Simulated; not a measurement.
# Run report: MoSe$_{2}$, single-point calculation

MoSe$_{2}$ (slab, 3 atoms in the cell), computed with DFT PBEsol, scalar-relativistic, plane waves, PAW, no spin polarisation.

Figures and captions count atoms from 1; the log counts them from 0 in places.

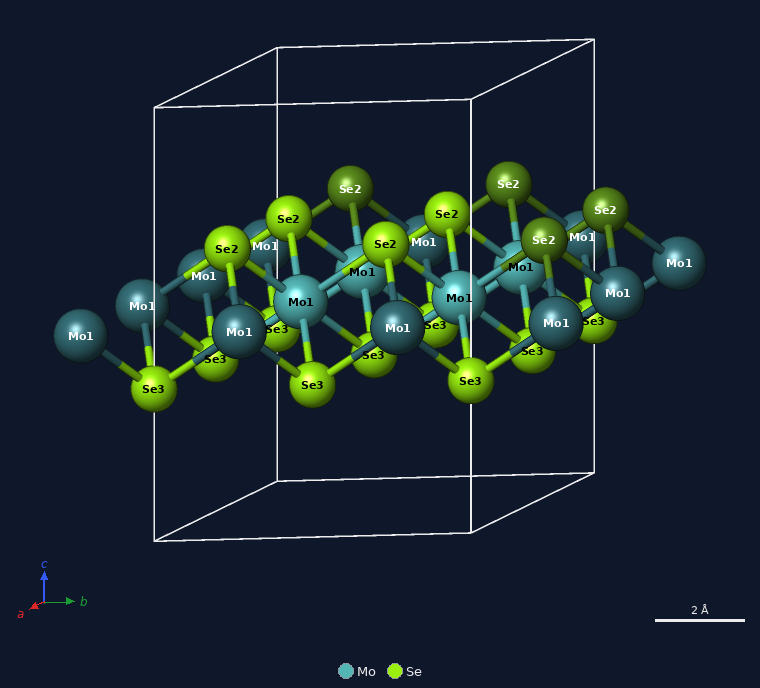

The input geometry (ball-and-stick view of the 2 × 2 repeat of the cell, with the vacuum cut short, seen slightly off an axis; neighbours outside the cell are drawn fainter; atoms are numbered from 1 in the order of the input). An atom can appear more than once, as a periodic image.

**Input file**
```yaml
crystal:
  lattice:
    - [3.592962, 0.0, 0.0]
    - [-1.796481, 3.111596, 0.0]
    - [0.0, 0.0, 18.0]
  atoms:
    - { symbol: Mo, position: [0.33333333, 0.66666667, 0.5] }
    - { symbol: Se, position: [0.66666667, 0.33333333, 0.58221843] }
    - { symbol: Se, position: [0.0, 0.0, 0.41778157] }
  periodic: [true, true, false]
basis:
  ecutwfc: 420
kpoints:
  mp_grid: { grid: [6, 6, 1] }
hamiltonian:
  xc: pbesol
scf:
  occupations: { method: gaussian, width: 0.1 }
output:
  forces: true
  stress: true
  eigenvalues: true
```

Launched with:
```bash
dft run input.yaml --threads 4 --pin off --max-ram 11264MiB --backend cpu --events-out ev --progress --plain --runs-dir out
```

**Log**
```
Warning: crystal.periodic: the lattice vector that does not repeat stood 0.000° off the slab's normal, 18.000 Å along it as the deck builds it. The run solves the slab on a vector along the normal, 29.720 Å long, with every atom where it was (on the deck's vector they left 15.04 Å outside them, and the widest stretch free of ions among them is 1.48 Å). A fractional position that the run reports is one of the run's cell, which starts as this one, and not of the deck's: it goes into a deck with that cell's vectors. The slab on that cell runs as it stands in a deck that lists each atom with its symbol and moment, types crystal.periodic and leaves out crystal.checkpoint, crystal.saddle_side, crystal.structure_sha256, crystal.space_group, crystal.setting, crystal.reduce_to_primitive, crystal.supercell, crystal.defects and each atom's wyckoff. Where those keys changed the vectors of the plane, lay the indices of each lattice_plane and lattice_line anew on these rows. Along the normal they count this vector already. An outside_sphere can name other atoms there (type this run's as sites). In the order of the run's atom list the slab is: crystal.lattice: [[3.592962, 0.0, 0.0], [-1.796481, 3.111596, 0.0], [0.0, -0.0, 29.71972696]]; position: [0.3333333299999999, 0.6666666699999999, 0.3028291616579508]; position: [0.66666667, 0.3333333299999999, 0.35262543811741665]; position: [0.0, 0.0, 0.253032885198485];
crystal.periodic: the lattice vector that does not repeat stood 0.000° off the slab's normal, 18.000 Å along it as the deck builds it. The run solves the slab on a vector along the normal, 29.720 Å long, with every atom where it was (on the deck's vector they left 15.04 Å outside them, and the widest stretch free of ions among them is 1.48 Å). A fractional position that the run reports is one of the run's cell, which starts as this one, and not of the deck's: it goes into a deck with that cell's vectors. The slab on that cell runs as it stands in a deck that lists each atom with its symbol and moment, types crystal.periodic and leaves out crystal.checkpoint, crystal.saddle_side, crystal.structure_sha256, crystal.space_group, crystal.setting, crystal.reduce_to_primitive, crystal.supercell, crystal.defects and each atom's wyckoff. Where those keys changed the vectors of the plane, lay the indices of each lattice_plane and lattice_line anew on these rows. Along the normal they count this vector already. An outside_sphere can name other atoms there (type this run's as sites). In the order of the run's atom list the slab is: crystal.lattice: [[3.592962, 0.0, 0.0], [-1.796481, 3.111596, 0.0], [0.0, -0.0, 29.71972696]]; position: [0.3333333299999999, 0.6666666699999999, 0.3028291616579508]; position: [0.66666667, 0.3333333299999999, 0.35262543811741665]; position: [0.0, 0.0, 0.253032885198485];
Engine: dft, x86_64-unknown-linux-gnu
Pseudopotentials: kind: paw
Pseudopotential: Mo, paw, valence charge 14, recommended cutoff 420 eV (normal), Mo.paw
Pseudopotential: Se, paw, valence charge 16, recommended cutoff 420 eV (normal), Se.paw
Functional definition: PBEsol
  exchange = pbesol_x
  correlation = pbesol_c
Crystal: 3 atoms, lattice volume = 332.262 Å³
Basis set: ecut = 420 eV, 6375 PW (Γ), exchange–correlation on 50×50×400 points (8 copies of the dense FFT grid, shifted against one another)
Bands: 28, of which v1, the nominal top of the filled ones, is band 23 counted from 1 (22 counted from 0)
Symmetry: 12 space group operations
Space group: P-3m1 (ITA 164), of the structure as read, at distance tolerance 6.9e-5 Å
k-points: 7 of 36
Non-local potential: Mo, projectors of the file, l = 0: 3, l = 1: 2, l = 2: 2, l = 3: 1
Non-local potential: Se, projectors of the file, l = 0: 2, l = 1: 2, l = 2: 3, l = 3: 1
PAW form: soft (Blöchl's): semilocal exchange-correlation on the pseudo side does not see the compensation charge
PAW frozen core: Mo, regenerated for the run's functional, and the local potential with it (the file was generated under x = pbe(κ = 0.804, μ = 0.2195149727645171), c = pbe(β = 0.06672455060314922))
PAW frozen core: Se, regenerated for the run's functional, and the local potential with it (the file was generated under x = pbe(κ = 0.804, μ = 0.2195149727645171), c = pbe(β = 0.06672455060314922))
PAW one-centre angular grid: Mo, 590 points (default); XC on 64 Gauss nodes
PAW one-centre angular grid: Se, 590 points (default); XC on 64 Gauss nodes
Initial density: superposition of atomic densities (neutral atoms: chi_scale 0, normalization atom), corrected by the library's trained network
Initial wavefunctions: pseudopotential atomic-orbital guess
Functional: x = pbesol(κ = 0.804, μ = 0.12345679012345678), c = pbesol(β = 0.046)
SCF iter   1: F=—  HF=-15746.722729 eV  |F-HF|=—  |Δ(HF+E_count)|=         —  Δρ=4.75e-3  dr2=4.26e-2  ethr=1.77e-3  ⟨swp⟩=11.9  Hψ=1212  notcnv=0
preconditioner: auto → LDOS  [insulator: Δε(μ)=0.261 eV  Ē_g=7.895 eV  σ=0.100 eV  W_gap=0.75  n_scr=18 (ndim 8)  ℏωp=8.6 eV  f_vac=0.777  D(μ)=1.37/eV (n_scr^D=8)  ε∞_Penn≈2.2  β→1.0]
SCF iter   2: F=—  HF=-15746.714416 eV  |F-HF|=—  |Δ(HF+E_count)|=   8.31e-3  Δρ=2.48e-3  dr2=1.16e-2  ethr=9.27e-5  ⟨swp⟩=3.0  Hψ=500  notcnv=0  defer=5
SCF iter   3: F=—  HF=-15746.709992 eV  |F-HF|=—  |Δ(HF+E_count)|=   4.42e-3  Δρ=5.87e-4  dr2=1.48e-3  ethr=2.53e-5  ⟨swp⟩=3.0  Hψ=418  notcnv=0  defer=5
SCF iter   4: F=—  HF=-15746.709806 eV  |F-HF|=—  |Δ(HF+E_count)|=   1.86e-4  Δρ=1.32e-4  dr2=1.60e-4  ethr=3.23e-6  ⟨swp⟩=3.1  Hψ=332  notcnv=0  defer=5
SCF iter   5: F=—  HF=-15746.709786 eV  |F-HF|=—  |Δ(HF+E_count)|=   1.97e-5  Δρ=3.04e-5  dr2=3.73e-6  ethr=3.48e-7  ⟨swp⟩=3.3  Hψ=322  notcnv=0  defer=5
SCF iter   6: F=—  HF=-15746.709763 eV  |F-HF|=—  |Δ(HF+E_count)|=   2.27e-5  Δρ=7.78e-6  dr2=2.27e-7  ethr=8.12e-9  ⟨swp⟩=3.9  Hψ=391  notcnv=0  defer=5
SCF iter   7: F=-15746.709764 eV  HF=-15746.709764 eV  |F-HF|=1.46e-7  |Δ(HF+E_count)|=   6.15e-7  Δρ=3.18e-6  dr2=5.29e-8  ethr=2.17e-10  ⟨swp⟩=15.0  Hψ=1122  notcnv=0
SCF 1 converged in 7 iterations: F = -15746.709764 eV  dr2 = 5.29e-8
  greatest PAW one-centre occupation: 1.000 electrons in one spin orbital (limit 2), on the Se atom at site 2 (counted from 0), in its partial waves of l = 2
SCF converged after 7 iterations
Free energy (F): -15746.709764 eV
Harris-Foulkes:  -15746.709764 eV  (|F-HF|=1.46e-7)
Internal energy: -15746.704527 eV  (E = F + TS)
E sigma→0 (E₀):  -15746.707146 eV
Entropy (-TS):   -0.005237 eV (-1.746 meV/atom)
Fermi energy:    -5.110019 eV
--- Per-component energies (eV) ---
  E_band       = -1619.078116
  E_kinetic    = 675.463610
  E_local      = -106890.564958  (includes V_loc(G=0)·N_el)
  E_nonlocal   = -1039.451358
  E_hartree    = 52884.073086
  E_xc         = -387.423912
  E_vxc        = -422.433615  (∫ρ·V_xc dr)
  E_paw        = -6879.923360  (= ΣΔE_a)
  E_vpaw       = 289.780339  (= ΣTr[D̂ρ^β])
  E_aug_tail   = -0.001145  (compensation charges beyond the density's cutoff)
  E_ewald      = 45888.897310
  E_core_change = 2.226200  (= ΣΔE_core)
  E_smearing   = -0.005237  (= −TS)
  E_closure    = 0.000000  (closes the sum)
  Σ components = -15746.709764   (vs F -15746.709764, Δ=0.00e0)
--- Forces (eV/Å), atoms counted from 1 ---
  atom   1  Mo     0.00000000     0.00000000     0.00000000
  atom   2  Se     0.00000000     0.00000000     0.58801969
  atom   3  Se     0.00000000    -0.00000000    -0.58801969
  max |Σ_I F_I| component: 1.11e-16 eV/Å
--- 2D stress c σ (N/m, compression-positive) ---
       -4.860989       0.000000       0.000000
        0.000000      -4.860989       0.000000
        0.000000       0.000000       0.000000
  P = ½ c Tr σ = -4.8610 N/m
--- Band table (eV; the first three rows and the last of 7) ---
  k-point 0: bands = ["-66.5297", "-52.8353", "-52.8353", "-52.8347", "-52.8347", "-52.7990", "-52.7990", "-52.7987", "-52.7987", "-52.7810", "-52.7808", "-40.6803", "-40.6803", "-40.4711", "-19.2657", "-18.0720", "-10.3292", "-8.9757", "-8.9757", "-6.7686", "-5.9428", "-5.9428", "-5.2858", "-5.2858", "-4.8930", "-1.4773", "-1.4773", "-0.7186"]
  k-point 1: bands = ["-66.5279", "-52.8350", "-52.8348", "-52.8347", "-52.8343", "-52.7993", "-52.7993", "-52.7985", "-52.7985", "-52.7808", "-52.7806", "-40.7096", "-40.6869", "-40.4647", "-18.9749", "-18.0343", "-9.9612", "-9.4680", "-8.8071", "-7.5732", "-6.7222", "-6.2702", "-5.6168", "-4.5699", "-4.2825", "-2.6469", "-1.7432", "-0.0554"]
  k-point 2: bands = ["-66.5242", "-52.8349", "-52.8344", "-52.8340", "-52.8336", "-52.7996", "-52.7994", "-52.7985", "-52.7984", "-52.7804", "-52.7803", "-40.7675", "-40.7000", "-40.4517", "-18.3350", "-17.9251", "-10.1590", "-9.4757", "-8.8785", "-8.6818", "-6.9807", "-6.8482", "-5.9503", "-4.5522", "-4.1077", "-2.1160", "-1.6707", "0.4576"]
  k-point 6: bands = ["-66.5215", "-52.8344", "-52.8339", "-52.8339", "-52.8334", "-52.7994", "-52.7994", "-52.7988", "-52.7986", "-52.7801", "-52.7801", "-40.7603", "-40.7603", "-40.4420", "-17.8022", "-17.8022", "-9.7993", "-9.7993", "-9.6421", "-8.1805", "-8.1805", "-7.8990", "-5.1302", "-4.3862", "-4.3862", "-2.1792", "-2.1792", "1.7348"]
```

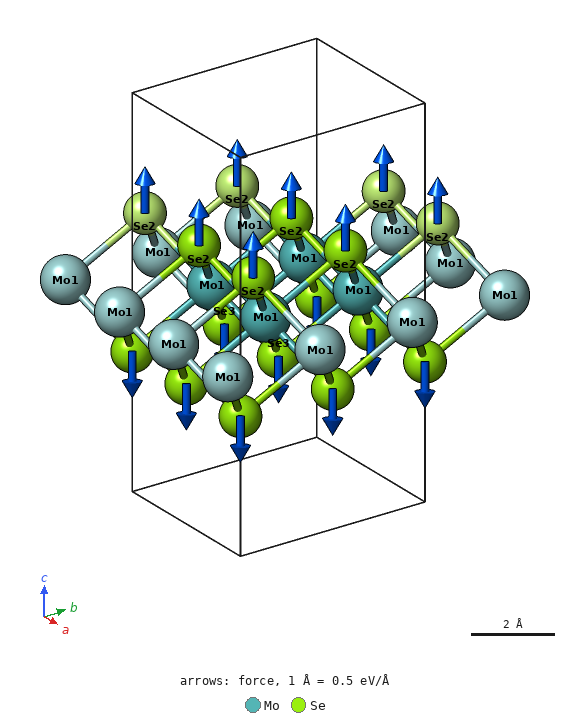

Forces on the atoms as blue arrows (ball-and-stick view of the 2 × 2 repeat of the cell, with the vacuum cut short, seen slightly off an axis; neighbours outside the cell are drawn fainter; atoms are numbered from 1 in the order of the input). The largest act on Se2, Se3 (0.59 eV/Å). The geometry is not a stationary point of this energy.

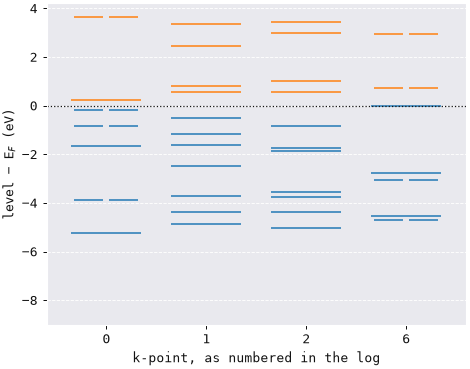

Kohn–Sham levels near the Fermi level (dotted) at the few k-points that the log prints; levels within 0.02 eV of each other stand side by side. The system is metallic on the full mesh.

**Key numbers**

| quantity | value |
| --- | --- |
| outcome | converged |
| electrons treated | 46 |
| free energy | −15746.7098 eV |
| Fermi energy | −5.110 eV |
| gap on the k-point mesh | none (metallic) |
| largest force (length of the vector) | 0.588 eV/Å |
| hardware | 4 threads of Intel Xeon @ 2.90GHz (Ice Lake), 192 GiB of memory available, shared host |
| wall time | 1.7 s (CPU time 5.3 s) |
| peak memory | 0.69 GiB |
